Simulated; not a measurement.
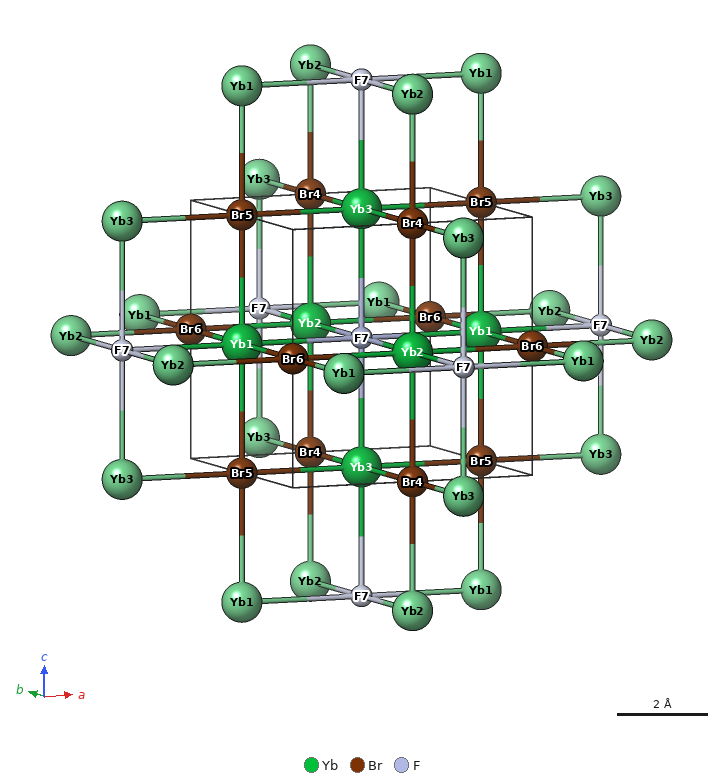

Figure 1. The input geometry (ball-and-stick view of the cell of the calculation, seen slightly off an axis; neighbours outside the cell are drawn fainter; atoms are numbered from 1 in the order of the input). Near neighbours in the crystal (not all of them lie inside the picture): Yb has 4 Br at 2.91 Å and 2 F at 2.91 Å; Br has 4 Yb at 2.91 Å; F has 6 Yb at 2.91 Å.

**Band-structure calculation of Yb₃Br₃F**

Yb₃Br₃F (Pm-3m, 7 atoms in the cell), computed with DFT PBE, scalar-relativistic, plane waves, PAW, no spin polarisation.

The structure was made by a generator, so it may or may not be a known phase. Figures and captions count atoms from 1; the log counts them from 0 in places.

The input:
```yaml
crystal:
  lattice:
    - [5.8213356482, 0.0, 0.0]
    - [0.0, 5.8213356482, 0.0]
    - [0.0, 0.0, 5.8213356482]
  atoms:
    - { symbol: Yb, position: [0.0, 0.5, 0.5] }
    - { symbol: Yb, position: [0.5, 0.0, 0.5] }
    - { symbol: Yb, position: [0.5, 0.5, 0.0] }
    - { symbol: Br, position: [0.5, 0.0, 0.0] }
    - { symbol: Br, position: [0.0, 0.5, 0.0] }
    - { symbol: Br, position: [0.0, 0.0, 0.5] }
    - { symbol: F, position: [0.5, 0.5, 0.5] }
basis:
  ecutwfc: 420
kpoints:
  mp_grid: { grid: [6, 6, 6] }
  band_path:
    path:
      - [[0.0, 0.0, 0.0], [0.0, 0.5, 0.0], [0.5, 0.5, 0.0], [0.0, 0.0, 0.0], [0.5, 0.5, 0.5], [0.0, 0.5, 0.0]]
      - [[0.5, 0.5, 0.5], [0.5, 0.5, 0.0]]
    npoints: 14
hamiltonian:
  xc: pbe
scf:
  occupations: { method: gaussian, width: 0.1 }
  n_extra_bands: 17
output:
  forces: true
  stress: true
  eigenvalues: true
  populations: true
  dos: { projected: true, de: 0.02, nscf_kmesh: { grid: [8, 8, 8] } }
  bader: true
  write_density: true
  write_potential: true
  elf: true
  volumetric_format: npy
```

Launched with:
```bash
dft run input.yaml --threads 1 --pin off --max-ram 2048MiB --backend cpu --events-out ev --progress --plain --runs-dir out
```

Log:
```
Yb: projections on atomic orbitals take those of the free atom [Kr 4d10] 4f14 5s2 5p6 5d0 6s2, of charge +0.00 (hamiltonian.pseudopotentials.projection_atoms); the dataset's partial waves leave at most 1.5e-4 of an orbital's norm unspanned inside its sphere
scf.n_extra_bands = 17 over 50 filled bands (N_el = 100.0): the run solves 67 bands
Engine: dft, aarch64-unknown-linux-gnu
Pseudopotentials: kind: paw
Pseudopotential: Yb, paw, valence charge 24, recommended cutoff 420 eV (normal), Yb.paw
Pseudopotential: Br, paw, valence charge 7, recommended cutoff 420 eV (normal), Br.paw
Pseudopotential: F, paw, valence charge 7, recommended cutoff 420 eV (normal), F.paw
Functional definition: PBE
  parameter kappa = 0.804
  parameter beta = 0.06672455060314922
  exchange = pbe_x(kappa = kappa, mu = beta*pi^2/3)
  correlation = pbe_c(beta = beta)
Crystal: 7 atoms, lattice volume = 197.273 Å³
Basis set: ecut = 420 eV, 3887 PW (Γ), exchange–correlation on 80×80×80 points (8 copies of the dense FFT grid, shifted against one another)
Bands: 67, of which v1, the nominal top of the filled ones, is band 50 counted from 1 (49 counted from 0)
Symmetry: 48 space group operations
Space group: Pm-3m (ITA 221), of the structure as read, at distance tolerance 5.8e-5 Å
k-points: 20 of 216
Non-local potential: Yb, projectors of the file, l = 0: 3, l = 1: 2, l = 2: 2, l = 3: 3
Non-local potential: Br, projectors of the file, l = 0: 2, l = 1: 2, l = 2: 2
Non-local potential: F, projectors of the file, l = 0: 2, l = 1: 2, l = 2: 1
PAW form: soft (Blöchl's): semilocal exchange-correlation on the pseudo side does not see the compensation charge
PAW one-centre angular grid: Yb, 590 points (default); XC on 64 Gauss nodes
PAW one-centre angular grid: Br, 110 points (default); XC on 64 Gauss nodes
PAW one-centre angular grid: F, 110 points (default); XC on 64 Gauss nodes
Initial density: superposition of atomic densities (neutral atoms: chi_scale 0, normalization atom), corrected by the library's trained network
Initial wavefunctions: pseudopotential atomic-orbital guess
Functional: x = pbe(κ = 0.804, μ = 0.2195149727645171), c = pbe(β = 0.06672455060314922)
SCF iter   1: F=—  HF=-50551.507699 eV  |F-HF|=—  |Δ(HF+E_count)|=         —  Δρ=4.12e-3  dr2=3.47e-2  ethr=1.77e-3  ⟨swp⟩=8.0  Hψ=6002  notcnv=0  defer=9
preconditioner: auto → LDOS  [metal: Δε(μ)=0.054 eV  Ē_g=11.035 eV  σ=0.100 eV  W_gap=0.28  n_scr=56 (ndim 8)  ℏωp=25.6 eV  f_vac=0.069  D(μ)=5.13/eV (n_scr^D=32)  β→1.0]
SCF iter   2: F=—  HF=-50551.540353 eV  |F-HF|=—  |Δ(HF+E_count)|=   3.27e-2  Δρ=1.25e-2  dr2=2.32e-1  ethr=3.47e-5  ⟨swp⟩=3.4  Hψ=3662  notcnv=0  defer=187
SCF iter   3: F=—  HF=-50551.470918 eV  |F-HF|=—  |Δ(HF+E_count)|=   6.94e-2  Δρ=4.10e-3  dr2=2.62e-2  ethr=3.47e-5  ⟨swp⟩=3.0  Hψ=2800  notcnv=0  defer=187
SCF iter   4: F=—  HF=-50551.462933 eV  |F-HF|=—  |Δ(HF+E_count)|=   7.99e-3  Δρ=5.41e-4  dr2=5.80e-4  ethr=2.62e-5  ⟨swp⟩=2.0  Hψ=2123  notcnv=0  defer=42
SCF iter   5: F=—  HF=-50551.463035 eV  |F-HF|=—  |Δ(HF+E_count)|=   1.03e-4  Δρ=3.05e-4  dr2=2.71e-4  ethr=5.80e-7  ⟨swp⟩=2.0  Hψ=2159  notcnv=0  defer=42
SCF iter   6: F=—  HF=-50551.463034 eV  |F-HF|=—  |Δ(HF+E_count)|=   1.02e-6  Δρ=1.09e-4  dr2=3.79e-5  ethr=2.71e-7  ⟨swp⟩=2.2  Hψ=1964  notcnv=0  defer=42
SCF iter   7: F=—  HF=-50551.462781 eV  |F-HF|=—  |Δ(HF+E_count)|=   2.53e-4  Δρ=8.42e-5  dr2=1.39e-5  ethr=3.79e-8  ⟨swp⟩=2.0  Hψ=1964  notcnv=0  defer=42
SCF iter   8: F=—  HF=-50551.462781 eV  |F-HF|=—  |Δ(HF+E_count)|=   3.84e-7  Δρ=2.06e-5  dr2=7.93e-7  ethr=1.39e-8  ⟨swp⟩=2.1  Hψ=1957  notcnv=0  defer=42
SCF iter   9: F=-50551.462781 eV  HF=-50551.462781 eV  |F-HF|=3.54e-9  |Δ(HF+E_count)|=   1.46e-8  Δρ=3.66e-6  dr2=3.22e-8  ethr=1.00e-10  ⟨swp⟩=16.4  Hψ=13274  notcnv=0
SCF 1 converged in 9 iterations: F = -50551.462781 eV  dr2 = 3.22e-8
  greatest PAW one-centre occupation: 0.996 electrons in one spin orbital (limit 2), on the Yb atom at site 0 (counted from 0), in its partial waves of l = 0
```

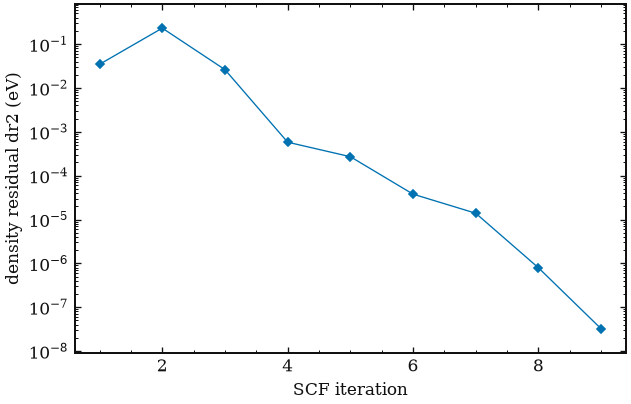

Figure 2. Convergence of the self-consistent field: density residual dr2 against the SCF iteration. The residual comes down, with one marked jump up, by a factor of about 7, at step 2.

```
NSCF: frozen V_eff on 86 k-points
NSCF: frozen V_eff on 35 k-points
SCF converged after 9 iterations
Free energy (F): -50551.462781 eV
Harris-Foulkes:  -50551.462781 eV  (|F-HF|=3.54e-9)
Internal energy: -50551.437057 eV  (E = F + TS)
E sigma→0 (E₀):  -50551.449919 eV
Entropy (-TS):   -0.025724 eV (-3.675 meV/atom)
Fermi energy:    9.767693 eV
--- Per-component energies (eV) ---
  E_band       = -126.451309
  E_kinetic    = 1663.550363
  E_local      = -22594.623865  (includes V_loc(G=0)·N_el)
  E_nonlocal   = 1964.765400
  E_hartree    = 9817.925664
  E_xc         = -1360.910043
  E_vxc        = -1020.123776  (∫ρ·V_xc dr)
  E_paw        = -29018.397631  (= ΣΔE_a)
  E_vpaw       = 224.147094  (= ΣTr[D̂ρ^β])
  E_aug_tail   = 0.002031  (compensation charges beyond the density's cutoff)
  E_ewald      = -11023.748976
  E_smearing   = -0.025724  (= −TS)
  E_closure    = -0.000000  (closes the sum)
  Σ components = -50551.462781   (vs F -50551.462781, Δ=0.00e0)
--- Forces (eV/Å), atoms counted from 1 ---
  atom   1  Yb     0.00000000    -0.00000000    -0.00000000
  atom   2  Yb     0.00000000    -0.00000000     0.00000000
  atom   3  Yb     0.00000000    -0.00000000    -0.00000000
  atom   4  Br    -0.00000000    -0.00000000    -0.00000000
  atom   5  Br     0.00000000     0.00000000    -0.00000000
  atom   6  Br     0.00000000    -0.00000000     0.00000000
  atom   7  F      0.00000000    -0.00000000    -0.00000000
  max |Σ_I F_I| component: 3.35e-28 eV/Å
--- Stress (GPa, compression-positive) ---
        0.028159       0.000000       0.000000
        0.000000       0.028159       0.000000
        0.000000       0.000000       0.028159
  P = ⅓ Tr σ = 0.0282 GPa (0.282 kbar)
--- Band table (eV; the first three rows and the last of 20) ---
  k-point 0: bands = ["-42.5813", "-42.5774", "-42.5774", "-15.1605", "-15.1605", "-15.1605", "-15.1351", "-15.1351", "-15.1351", "-14.9921", "-14.9921", "-14.9921", "-14.9777", "-8.2438", "-7.9809", "-7.9809", "3.0533", "3.0533", "3.0533", "3.6004", "3.6004", "3.6004", "3.9100", "3.9100", "3.9100", "4.6742", "4.6742", "4.6742", "7.8103", "8.9027", "8.9248", "8.9248", "8.9248", "8.9290", "8.9290", "8.9290", "8.9623", "8.9623", "8.9623", "8.9688", "8.9688", "8.9854", "8.9854", "8.9854", "9.0204", "9.0204", "9.0204", "9.0234", "9.0234", "9.0234", "9.2403", "9.2403", "9.2403", "11.0903", "11.0903", "11.4272", "11.4272", "11.4272", "11.8415", "12.1333", "12.1333", "12.3567", "13.2524", "14.1824", "14.1824", "14.4879", "14.4879"]
  k-point 1: bands = ["-42.5811", "-42.5777", "-42.5774", "-15.1700", "-15.1581", "-15.1581", "-15.1401", "-15.1360", "-15.1360", "-15.1018", "-14.9935", "-14.9935", "-14.8602", "-8.2083", "-7.9853", "-7.9498", "2.9864", "3.0840", "3.0840", "3.4695", "3.5856", "3.5856", "3.6812", "3.8780", "3.8780", "4.5013", "4.6204", "4.6204", "8.1362", "8.9030", "8.9194", "8.9194", "8.9236", "8.9273", "8.9279", "8.9279", "8.9504", "8.9504", "8.9515", "8.9584", "8.9587", "8.9587", "8.9688", "8.9827", "9.0015", "9.0015", "9.0020", "9.0069", "9.0136", "9.0136", "9.3333", "9.5429", "9.5429", "11.0813", "11.2512", "11.4148", "11.6138", "11.6138", "12.0234", "12.2183", "12.2717", "12.6288", "13.2601", "13.6453", "13.6453", "14.0832", "14.1297"]
  k-point 2: bands = ["-42.5805", "-42.5783", "-42.5774", "-15.2104", "-15.1589", "-15.1525", "-15.1525", "-15.1499", "-15.1386", "-15.1386", "-14.9964", "-14.9964", "-14.7663", "-8.1285", "-8.0021", "-7.8867", "2.8237", "3.1669", "3.1669", "3.2141", "3.2723", "3.5170", "3.5170", "3.8355", "3.8355", "4.2851", "4.5148", "4.5148", "8.7772", "8.9016", "8.9016", "8.9040", "8.9211", "8.9268", "8.9268", "8.9305", "8.9354", "8.9359", "8.9359", "8.9480", "8.9480", "8.9519", "8.9686", "8.9725", "8.9733", "8.9930", "8.9930", "9.0052", "9.0081", "9.0081", "9.5502", "10.2151", "10.2151", "10.5968", "10.8732", "11.6847", "11.8484", "11.8484", "12.3359", "12.5057", "12.8243", "12.9790", "12.9790", "13.2948", "13.5865", "14.3672", "14.5292"]
  k-point 19: bands = ["-42.5787", "-42.5787", "-42.5787", "-15.4430", "-15.2296", "-15.2296", "-15.2296", "-15.0913", "-15.0913", "-15.0913", "-14.9686", "-14.9686", "-14.5681", "-7.8136", "-7.8136", "-7.8136", "2.1737", "2.1737", "2.1737", "2.9015", "3.3395", "3.3395", "3.3395", "3.4321", "3.4321", "3.4321", "4.8688", "4.8688", "8.8689", "8.8772", "8.8772", "8.8813", "8.8813", "8.8813", "8.9174", "8.9174", "8.9174", "8.9251", "8.9251", "8.9251", "8.9626", "8.9626", "8.9626", "8.9658", "8.9658", "8.9658", "8.9664", "8.9664", "8.9751", "10.2168", "11.2481", "11.2481", "11.2481", "11.9109", "11.9109", "11.9109", "12.7262", "13.3052", "13.3052", "13.4052", "13.4052", "13.4052", "14.6837", "14.6837", "14.6837", "15.6530", "15.6530"]
--- Löwdin populations: 7 sites ---
  site symbol       q [e]
     0     Yb     23.9111
     1     Yb     23.9111
     2     Yb     23.9111
     3     Br      6.8716
     4     Br      6.8716
     5     Br      6.8716
     6      F      7.4561
  spilling = 0.001956 (of n_electrons = 100.000000)
--- Bader charges: 7 sites ---
  site symbol  charge [e]  shift [e]
     0     Yb      1.2992     0.0000
     1     Yb      1.2992     0.0000
     2     Yb      1.2992     0.0000
     3     Br     -0.9323     0.0000
     4     Br     -0.9323     0.0000
     5     Br     -0.9323     0.0000
     6      F     -1.1006     0.0000
  estimated error of the sums over rays = 1.2e-3 e
```

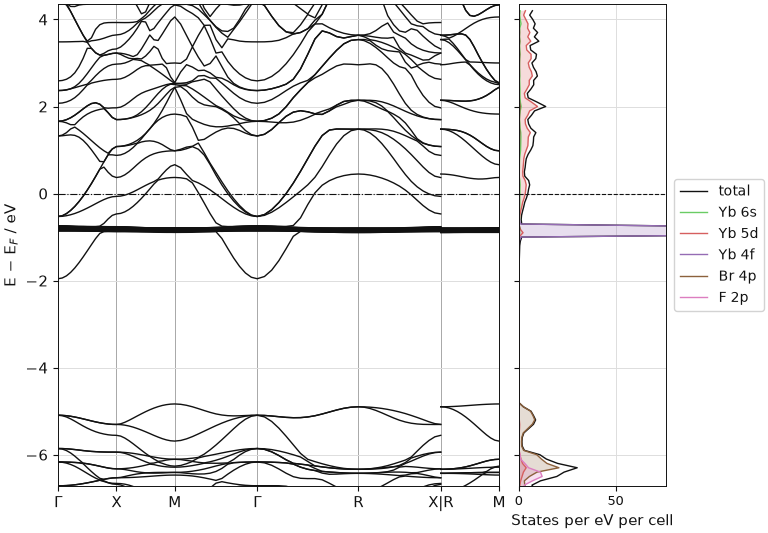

Figure 3. Band structure along Γ–X–M–Γ–R–X|R–M and density of states (projected on Löwdin-orthogonalised atomic shells), with energies from the Fermi level. Bands cross the Fermi level: a metal at this level of theory.

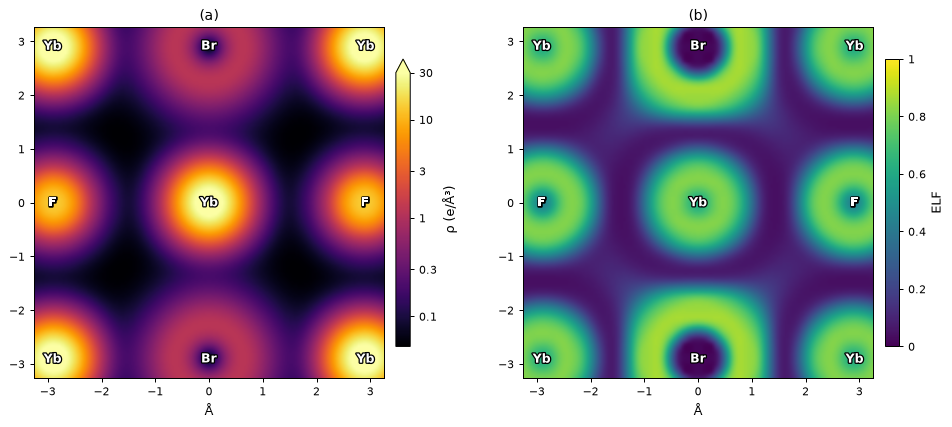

Figure 4. (a) valence pseudo-density; (b) ELF on the (001) plane of the conventional cell. The section cuts through Yb, Br and F sites. Yb–Br (2.91 Å): ρ is about 0.21 e/Å³ halfway; the ELF peaks at about 0.85 in the valence shell of Br, 0.8 Å from its nucleus, and drops to about 0.05 between the two atoms; no shared pair; the contact is polar. Yb–F (2.91 Å): ρ at the midpoint is about 0.1 e/Å³; the ELF is about 0.05 at the midpoint; no shared pair; the contact is polar. Away from the nuclei the density in this plane falls to 0.05 e/Å³ at its lowest. The strong features right at Yb lie inside the PAW spheres (semicore, d or f shells) and say nothing about bonding. The fields are those of the smooth PAW valence density.

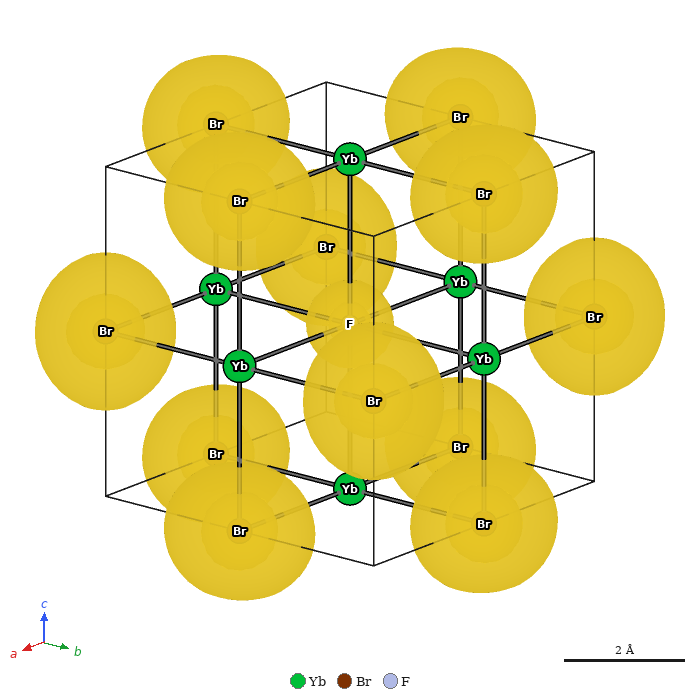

Figure 5. Isosurface of the ELF at 0.75 (yellow), seen at an oblique angle. Only the valence region is drawn (cores and ρ < 0.01 e/Å³ removed). Sticks mark near contacts. The outline is the cell set on symmetry axes. Values along the shortest contacts: Yb–Br (2.91 Å): the ELF peaks at about 0.85 in the valence shell of Br, 0.8 Å from its nucleus, and drops to about 0.05 between the two atoms (a polar contact without a shared pair, in a metal). Yb–F (2.91 Å): the ELF is about 0.05 at the midpoint (no shared pair; the contact is polar).

Key numbers:

```json
{"quantity": "outcome", "value": "converged"}
{"quantity": "space group (tolerance 0.01 Å)", "value": "Pm-3m (221)"}
{"quantity": "electrons treated", "value": "100"}
{"quantity": "free energy", "value": "−50551.4628 eV"}
{"quantity": "Fermi energy", "value": "9.768 eV"}
{"quantity": "gap on the k-point mesh", "value": "none (metallic)"}
{"quantity": "pressure", "value": "0.03 GPa"}
{"quantity": "largest force (length of the vector)", "value": "under 0.001 eV/Å"}
{"quantity": "hardware", "value": "1 thread of Arm Neoverse V2, 24 GiB of memory available, shared host"}
{"quantity": "wall time", "value": "95 s"}
{"quantity": "peak memory", "value": "0.82 GiB"}
```
